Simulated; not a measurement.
```xyz
7

F    -2.4202    0.2966    0.3035
Si   -0.8907    0.5918    0.5947
N     0.2267    0.7751   -0.7275
C     0.4065   -0.3595   -0.1173
S     1.4838   -1.6591   -0.4153
H    -0.8120    1.3963    1.8181
H     2.0672   -1.1093   -1.5018
```

Geometry: PBE0-D4/def2-TZVP.

Level of theory: RKS PBE0-D4/def2-TZVPP.

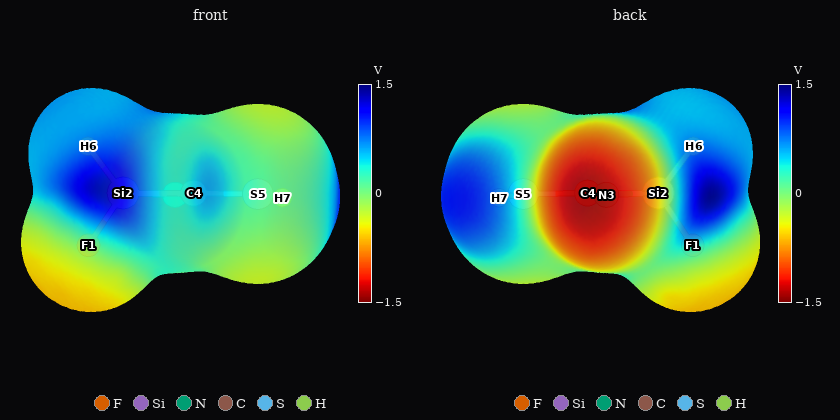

CH$_{2}$FNSSi (SMILES F[SiH]1N=C1S). The molecular electrostatic potential painted on the density surface at 0.001 e/bohr³, seen from the front and from behind; red is negative and blue positive.

Which sites attract a positive test charge, and which a negative one?

A positive charge is drawn to the negative regions and a negative charge to the positive ones. The most negative region (about −1.3 V, or −30 kcal/mol for a unit charge) lies over N3, the most positive (about +1.3 V, or +30 kcal/mol for a unit charge) over Si2. N3 is a likely acceptor of a hydrogen bond.

The PBE0-D4/def2-TZVPP single point behind this (7 atoms in its input) took 4 s (wall time) on 2 threads of Arm Neoverse V2. Command: `dft run in.yaml --threads 2 --pin off --events-out ev --progress --plain --max-ram 4352MiB`. The host was shared, so the time is rough. The program was a development build.
